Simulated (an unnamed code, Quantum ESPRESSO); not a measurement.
# Al (Fm-3m): electron–phonon coupling with Quantum ESPRESSO, part 2 of 4

Each step names its level of theory.

So far. Step 2 (Relaxation): The largest force is now zero by symmetry and the largest stress component 0.0019 GPa. Step 3 (Ground state with pw.x): With these potentials, mesh and smearing the cell is at -0.038 GPa. The relaxed cell has a = 4.044 Å (conventional setting).

## (4) Second program, linear response: Fermi–Dirac smearing of 0.1 eV

Level of this step: DFT PBE, scalar-relativistic, plane waves, GBRV ultrasoft pseudopotentials (Quantum ESPRESSO).

ph.x gives each mode's frequency and linewidth; λ of a mode follows from Gaussian double-delta sums over the k mesh, here at four widths.

Contents of ph.in:

```
phonons and couplings
&INPUTPH
  prefix          = 'x'
  outdir          = './tmp'
  tr2_ph          = 1.0d-15
  fildyn          = 'x.dyn'
  fildvscf        = 'dvscf'
  ldisp           = .true.
  nq1             = 3
  nq2             = 3
  nq3             = 3
  electron_phonon = 'simple'
  el_ph_ngauss    = 0
  el_ph_sigma     = 0.00734986
  el_ph_nsigma    = 4
  alpha_mix(1)    = 0.5
  amass(1)        = 26.9815
/
```

On the command line:

```bash
$ OMP_NUM_THREADS=1 mpirun -n 4 ph.x -nk 4 -in ph.in > ph.x.log
```

What it wrote:

```text
[banner, memory and clock lines left out]
Program PHONON v.7.5

     ./tmp/x.save/

     IMPORTANT: XC functional enforced from input :
     Exchange-correlation= PBE
                           (   1   4   3   4   0   0   0)
     Any further DFT definition will be discarded
     Please, verify this is what you really want

     G-vector sticks info

     Reading collected, re-writing distributed wavefunctions in ./tmp/

     Dynamical matrices for ( 3, 3, 3)  uniform grid of q-points
     (   4 q-points):
       N         xq(1)         xq(2)         xq(3)
       1   0.000000000   0.000000000   0.000000000
       2   0.235702260   0.235702260  -0.235702260
       3   0.471404521   0.000000000  -0.000000000
       4  -0.000000000  -0.471404521   0.471404521

     Number and degeneracy of irreps per q-point
       N         xq(1)         xq(2)         xq(3)   N irreps
       1   0.000000000   0.000000000   0.000000000       1
        3
       2   0.235702260   0.235702260  -0.235702260       2
        1   2
       3   0.471404521   0.000000000  -0.000000000       2
        1   2
       4  -0.000000000  -0.471404521   0.471404521       3
     No degeneracy

     Saving dvscf to file. Distribute only q points, not irreducible representations.

     Calculation of q =    0.0000000   0.0000000   0.0000000

     phonons and couplings

     bravais-lattice index     =            0
     lattice parameter (alat)  =       5.4035  a.u.
     unit-cell volume          =     111.5586 (a.u.)^3
     number of atoms/cell      =            1
     number of atomic types    =            1
     kinetic-energy cut-off    =      45.0000  Ry
     charge density cut-off    =     360.0000  Ry
     convergence threshold     =      1.0E-15
     beta                      =       0.5000
     number of iterations used =            4
     Exchange-correlation= PBE
                           (   1   4   3   4   0   0   0)

     celldm(1)=    5.40347  celldm(2)=    0.00000  celldm(3)=    0.00000
     celldm(4)=    0.00000  celldm(5)=    0.00000  celldm(6)=    0.00000

     crystal axes: (cart. coord. in units of alat)
               a(1) = (  0.0000  0.7071  0.7071 )
               a(2) = (  0.7071  0.0000  0.7071 )
               a(3) = (  0.7071  0.7071  0.0000 )

     reciprocal axes: (cart. coord. in units 2 pi/alat)
               b(1) = ( -0.7071  0.7071  0.7071 )
               b(2) = (  0.7071 -0.7071  0.7071 )
               b(3) = (  0.7071  0.7071 -0.7071 )

     Atoms inside the unit cell:

     Cartesian axes

     site n.  atom      mass           positions (alat units)
        1  Al     26.9815   tau(    1) = (    0.00000    0.00000    0.00000  )

     Computing dynamical matrix for
                    q = (   0.0000000   0.0000000   0.0000000 )

     49 Sym.Ops. (with q -> -q+G )

     G cutoff =  266.2492  (  12939 G-vectors)     FFT grid: ( 36, 36, 36)
     G cutoff =  133.1246  (   4573 G-vectors)  smooth grid: ( 24, 24, 24)

     number of k points=    72  Fermi-Dirac smearing, width (Ry)=  0.0073

     PseudoPot. # 1 for Al read from file:
     ./pseudo/Al.upf
     Pseudo is Ultrasoft + core correction, Zval =  3.0
     Using radial grid of  893 points,  3 beta functions with:
                l(1) =   0
                l(2) =   1
                l(3) =   2
     Q(r) pseudized with  8 coefficients,  rinner =    0.900   0.900   0.900
                                                       0.900   0.900

     Mode symmetry, O_h (m-3m)  point group:

     Atomic displacements:
     There are    1 irreducible representations

     Representation     1      3 modes -  To be done

     Alpha used in Ewald sum =   2.8000

     Representation #   1 modes #   1   2   3

     Self-consistent Calculation

     Pert. #  1: Fermi energy shift (Ry) =     6.8932E-26    -4.5139E-36
     Pert. #  2: Fermi energy shift (Ry) =     2.1541E-25     1.2539E-37
     Pert. #  3: Fermi energy shift (Ry) =    -3.1881E-25    -7.5232E-37

      thresh= 1.000E-02 alpha_mix =  0.500 |ddv_scf|^2 =  5.322E-08

     Pert. #  1: Fermi energy shift (Ry) =    -1.3786E-25     7.3468E-39
     Pert. #  2: Fermi energy shift (Ry) =     1.5079E-25    -1.9592E-39
     Pert. #  3: Fermi energy shift (Ry) =     1.8956E-25     3.6734E-39

      thresh= 2.307E-05 alpha_mix =  0.500 |ddv_scf|^2 =  1.179E-08

     Pert. #  1: Fermi energy shift (Ry) =     6.8932E-26     1.5306E-40
     Pert. #  2: Fermi energy shift (Ry) =    -1.2925E-25    -1.5306E-41
     Pert. #  3: Fermi energy shift (Ry) =     2.5849E-26     1.5306E-40

      thresh= 1.086E-05 alpha_mix =  0.500 |ddv_scf|^2 =  2.711E-11

     Pert. #  1: Fermi energy shift (Ry) =    -1.0340E-25     2.1428E-40
     Pert. #  2: Fermi energy shift (Ry) =     8.6165E-26     3.8265E-41
     Pert. #  3: Fermi energy shift (Ry) =    -2.5849E-26    -3.0612E-41

      thresh= 5.206E-07 alpha_mix =  0.500 |ddv_scf|^2 =  1.723E-13

     Pert. #  1: Fermi energy shift (Ry) =     2.7573E-25     1.6837E-40
     Pert. #  2: Fermi energy shift (Ry) =    -4.3082E-26     1.1479E-41
     Pert. #  3: Fermi energy shift (Ry) =     8.6165E-27    -8.0356E-41

      thresh= 4.151E-08 alpha_mix =  0.500 |ddv_scf|^2 =  2.276E-14

     Pert. #  1: Fermi energy shift (Ry) =     1.7233E-25    -1.5306E-41
     Pert. #  2: Fermi energy shift (Ry) =    -4.3082E-26     8.8009E-41
     Pert. #  3: Fermi energy shift (Ry) =    -1.2063E-25    -1.1479E-41

      thresh= 1.509E-08 alpha_mix =  0.500 |ddv_scf|^2 =  1.376E-17

     End of self-consistent calculation

     Convergence has been achieved

     Number of q in the star =    1
     List of q in the star:
          1   0.000000000   0.000000000   0.000000000

     Diagonalizing the dynamical matrix

     q = (    0.000000000   0.000000000   0.000000000 )

 **************************************************************************
     freq (    1) =      -0.063849 [THz] =      -2.129789 [cm-1]
     freq (    2) =      -0.063849 [THz] =      -2.129789 [cm-1]
     freq (    3) =      -0.063849 [THz] =      -2.129789 [cm-1]
 **************************************************************************

     Mode symmetry, O_h (m-3m)  point group:

     freq (   1-   3) =         -2.1  [cm-1]   --> T_1u G_15  G_4- I

     Gaussian Broadening:   0.007 Ry, ngauss=   0
     DOS =  2.060130 states/spin/Ry/Unit Cell at Ef=  7.760156 eV
     double delta at Ef =134.331204
     lambda(    1)=  0.0000   gamma=    0.00 GHz
     lambda(    2)=  0.0000   gamma=    0.00 GHz
     lambda(    3)=  0.0000   gamma=    0.00 GHz

     Gaussian Broadening:   0.015 Ry, ngauss=   0
     DOS =  2.692287 states/spin/Ry/Unit Cell at Ef=  7.778498 eV
     double delta at Ef =134.021224
[...]
number of electrons       =         3.00
     number of Kohn-Sham states=            8
     kinetic-energy cutoff     =      45.0000  Ry
     charge density cutoff     =     360.0000  Ry
     Exchange-correlation= PBE
                           (   1   4   3   4   0   0   0)

     celldm(1)=   5.403470  celldm(2)=   0.000000  celldm(3)=   0.000000
     celldm(4)=   0.000000  celldm(5)=   0.000000  celldm(6)=   0.000000

     crystal axes: (cart. coord. in units of alat)
               a(1) = (   0.000000   0.707107   0.707107 )
               a(2) = (   0.707107   0.000000   0.707107 )
               a(3) = (   0.707107   0.707107   0.000000 )

     reciprocal axes: (cart. coord. in units 2 pi/alat)
               b(1) = ( -0.707107  0.707107  0.707107 )
               b(2) = (  0.707107 -0.707107  0.707107 )
               b(3) = (  0.707107  0.707107 -0.707107 )

     PseudoPot. # 1 for Al read from file:
     ./pseudo/Al.upf
     Pseudo is Ultrasoft + core correction, Zval =  3.0
     Using radial grid of  893 points,  3 beta functions with:
                l(1) =   0
                l(2) =   1
                l(3) =   2
     Q(r) pseudized with  8 coefficients,  rinner =    0.900   0.900   0.900
                                                       0.900   0.900

     atomic species   valence    mass     pseudopotential
     Al                3.00    26.98150     Al( 1.00)

     48 Sym. Ops., with inversion, found

   Cartesian axes

     site n.     atom                  positions (alat units)
         1        Al     tau(   1) = (   0.0000000   0.0000000   0.0000000  )

     number of k points=  1020  Fermi-Dirac smearing, width (Ry)=  0.0073

     Number of k-points >= 100: set verbosity='high' to print them.

     Dense  grid:    12939 G-vectors     FFT dimensions: (  36,  36,  36)

     Smooth grid:     4573 G-vectors     FFT dimensions: (  24,  24,  24)

     The potential is recalculated from file :
     ./tmp/_ph0/x.q_4/x.save/charge-density

     Starting wfcs are    4 atomic +    4 random wfcs

     Band Structure Calculation
     Davidson diagonalization with overlap

     ethr =  3.33E-10,  avg # of iterations = 14.9

     End of band structure calculation

     Number of k-points >= 100: set verbosity='high' to print the bands.

     the Fermi energy is     7.7878 ev

     Writing config to output data dir ./tmp/_ph0/x.q_4/x.save/ :
     XML data file

     phonons and couplings

     bravais-lattice index     =            0
     lattice parameter (alat)  =       5.4035  a.u.
     unit-cell volume          =     111.5586 (a.u.)^3
     number of atoms/cell      =            1
     number of atomic types    =            1
     kinetic-energy cut-off    =      45.0000  Ry
     charge density cut-off    =     360.0000  Ry
     convergence threshold     =      1.0E-15
     beta                      =       0.5000
     number of iterations used =            4
     Exchange-correlation= PBE
                           (   1   4   3   4   0   0   0)

     celldm(1)=    5.40347  celldm(2)=    0.00000  celldm(3)=    0.00000
     celldm(4)=    0.00000  celldm(5)=    0.00000  celldm(6)=    0.00000

     crystal axes: (cart. coord. in units of alat)
               a(1) = (  0.0000  0.7071  0.7071 )
               a(2) = (  0.7071  0.0000  0.7071 )
               a(3) = (  0.7071  0.7071  0.0000 )

     reciprocal axes: (cart. coord. in units 2 pi/alat)
               b(1) = ( -0.7071  0.7071  0.7071 )
               b(2) = (  0.7071 -0.7071  0.7071 )
               b(3) = (  0.7071  0.7071 -0.7071 )

     Atoms inside the unit cell:

     Cartesian axes

     site n.  atom      mass           positions (alat units)
        1  Al     26.9815   tau(    1) = (    0.00000    0.00000    0.00000  )

     Computing dynamical matrix for
                    q = (  -0.0000000  -0.4714045   0.4714045 )

      4 Sym.Ops. (no q -> -q+G )

     G cutoff =  266.2492  (  12939 G-vectors)     FFT grid: ( 36, 36, 36)
     G cutoff =  133.1246  (   4573 G-vectors)  smooth grid: ( 24, 24, 24)

     number of k points=  1020  Fermi-Dirac smearing, width (Ry)=  0.0073

     PseudoPot. # 1 for Al read from file:
     ./pseudo/Al.upf
     Pseudo is Ultrasoft + core correction, Zval =  3.0
     Using radial grid of  893 points,  3 beta functions with:
                l(1) =   0
                l(2) =   1
                l(3) =   2
     Q(r) pseudized with  8 coefficients,  rinner =    0.900   0.900   0.900
                                                       0.900   0.900

     Mode symmetry, C_2v (mm2)  point group:

     Atomic displacements:
     There are    3 irreducible representations

     Representation     1      1 modes -  To be done

     Representation     2      1 modes -  To be done

     Representation     3      1 modes -  To be done

     Alpha used in Ewald sum =   2.8000

     Representation #   1 mode #   1

     Self-consistent Calculation

[...]
End of self-consistent calculation

     Convergence has been achieved

     Representation #   2 mode #   2

     Self-consistent Calculation

[...]
thresh= 3.821E-09 alpha_mix =  0.500 |ddv_scf|^2 =  3.271E-18

     End of self-consistent calculation

     Convergence has been achieved

     Representation #   3 mode #   3

     Self-consistent Calculation

      thresh= 1.000E-02 alpha_mix =  0.500 |ddv_scf|^2 =  1.196E-06

      thresh= 1.093E-04 alpha_mix =  0.500 |ddv_scf|^2 =  1.070E-07

      thresh= 3.271E-05 alpha_mix =  0.500 |ddv_scf|^2 =  2.211E-08

      thresh= 1.487E-05 alpha_mix =  0.500 |ddv_scf|^2 =  2.548E-11

      thresh= 5.047E-07 alpha_mix =  0.500 |ddv_scf|^2 =  1.677E-13

      thresh= 4.095E-08 alpha_mix =  0.500 |ddv_scf|^2 =  5.674E-15

      thresh= 7.532E-09 alpha_mix =  0.500 |ddv_scf|^2 =  2.967E-18

     End of self-consistent calculation

     Convergence has been achieved

     Number of q in the star =   12
     List of q in the star:
[...]
5  -0.471404521   0.471404521   0.000000000
          6   0.471404521  -0.471404521   0.000000000
          7  -0.471404521  -0.471404521  -0.000000000
          8   0.000000000   0.471404521  -0.471404521
          9   0.471404521  -0.000000000  -0.471404521
         10   0.471404521  -0.000000000   0.471404521
         11  -0.471404521   0.000000000  -0.471404521
         12  -0.471404521  -0.000000000   0.471404521

     Diagonalizing the dynamical matrix

     q = (   -0.000000000  -0.471404521   0.471404521 )

 **************************************************************************
     freq (    1) =       5.327417 [THz] =     177.703487 [cm-1]
     freq (    2) =       8.193146 [THz] =     273.293942 [cm-1]
     freq (    3) =       8.296165 [THz] =     276.730272 [cm-1]
 **************************************************************************

     Mode symmetry, C_2v (mm2)  point group:

     freq (   1-   1) =        177.7  [cm-1]   --> B_1  D_3  S_3
     freq (   2-   2) =        273.3  [cm-1]   --> B_2  D_4  S_4
     freq (   3-   3) =        276.7  [cm-1]   --> A_1  D_1  S_1

     Gaussian Broadening:   0.007 Ry, ngauss=   0
     DOS =  2.060128 states/spin/Ry/Unit Cell at Ef=  7.760156 eV
     double delta at Ef = 16.465278
[...]
Gaussian Broadening:   0.015 Ry, ngauss=   0
     DOS =  2.692286 states/spin/Ry/Unit Cell at Ef=  7.778498 eV
     double delta at Ef = 21.837099
[...]
lambda(    2)=  0.0813   gamma=   14.03 GHz
     lambda(    3)=  0.1336   gamma=   23.64 GHz

     Gaussian Broadening:   0.022 Ry, ngauss=   0
     DOS =  2.584390 states/spin/Ry/Unit Cell at Ef=  7.799272 eV
     double delta at Ef = 17.883590
     lambda(    1)=  0.0785   gamma=    5.50 GHz
     lambda(    2)=  0.1129   gamma=   18.71 GHz
     lambda(    3)=  0.1482   gamma=   25.17 GHz

     Gaussian Broadening:   0.029 Ry, ngauss=   0
     DOS =  2.471282 states/spin/Ry/Unit Cell at Ef=  7.818881 eV
     double delta at Ef = 14.946577
     lambda(    1)=  0.0657   gamma=    4.40 GHz
     lambda(    2)=  0.1179   gamma=   18.67 GHz
     lambda(    3)=  0.1376   gamma=   22.35 GHz
```

Numbers from this step:

```yaml
highest_frequency_solved_or_plainly_interpolated: 276.7 cm⁻¹
omega_log_against_width: 28.19, 26.89, 26.7, 26.88 meV, at widths 0.1 to 0.4 eV
```

As ph.x prints them, no sum rule imposed; at the zone centre the sum is no linewidth. Double-delta sums:

| q1 | q2 | q3 | star | mode | omega (meV) | lambda_q, sigma 0.1 eV | lambda_q, sigma 0.2 eV | lambda_q, sigma 0.3 eV | lambda_q, sigma 0.4 eV | half width at sigma 0.2 (meV) |
| --- | --- | --- | --- | --- | --- | --- | --- | --- | --- | --- |
| 0 | 0 | 0 | 1 | 1 | -0.2641 | 0 | 0 | 0 | 0 | 0 |
| 0 | 0 | 0 | 1 | 2 | -0.2641 | 0 | 0 | 0 | 0 | 0 |
| 0 | 0 | 0 | 1 | 3 | -0.2641 | 0 | 0 | 0 | 0 | 0 |
| 0 | 0 | 0.3333 | 8 | 1 | 15.96 | 0.002 | 0.0334 | 0.0438 | 0.0407 | 0.005294 |
| 0 | 0 | 0.3333 | 8 | 2 | 15.96 | 0.002 | 0.0334 | 0.0438 | 0.0407 | 0.005294 |
| 0 | 0 | 0.3333 | 8 | 3 | 33.84 | 0.0073 | 0.0726 | 0.1167 | 0.1442 | 0.05165 |
| 0 | 0.3333 | 0.3333 | 6 | 1 | 19.41 | 0.1176 | 0.2467 | 0.2757 | 0.2484 | 0.05778 |
| 0 | 0.3333 | 0.3333 | 6 | 2 | 19.41 | 0.1176 | 0.2467 | 0.2757 | 0.2484 | 0.05778 |
| 0 | 0.3333 | 0.3333 | 6 | 3 | 32.39 | 0.6024 | 0.6725 | 0.5249 | 0.4199 | 0.4386 |
| 0 | 0.3333 | -0.3333 | 12 | 1 | 22.03 | 0.1108 | 0.1078 | 0.0785 | 0.0657 | 0.03251 |
| 0 | 0.3333 | -0.3333 | 12 | 2 | 33.88 | 0.0395 | 0.0813 | 0.1129 | 0.1179 | 0.05802 |
| 0 | 0.3333 | -0.3333 | 12 | 3 | 34.31 | 0.1163 | 0.1336 | 0.1482 | 0.1376 | 0.09777 |

Mean over the q mesh without its centre; few wavevectors enter, so none of the widths can be taken as converged. Table of coupling constant λ, lambda by Gaussian width:

| Gaussian width (eV) | coupling constant λ, lambda |
| --- | --- |
| 0.100 | 0.320 |
| 0.200 | 0.461 |
| 0.300 | 0.468 |
| 0.400 | 0.429 |

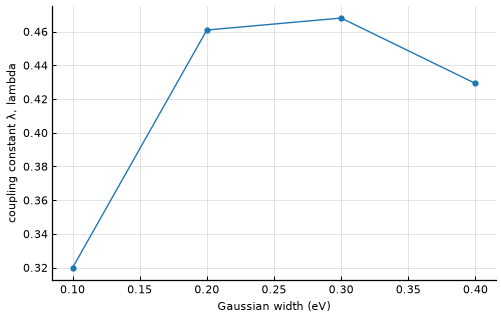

Coupling constant λ, lambda against Gaussian width.

λ runs from 0.320 at 0.1 eV to 0.429 at 0.4 eV.

[end of part 2 of 4]

[Logs are printed without paths, hosts, clocks, repeated set-up lines and the standing remarks that a program may print on its own settings, such as how far it seeks lower states.]

[Hosts, paths, dates, database ids (printed as entryN), source tags and the programs' standing remarks are cut or masked in the printed files.]
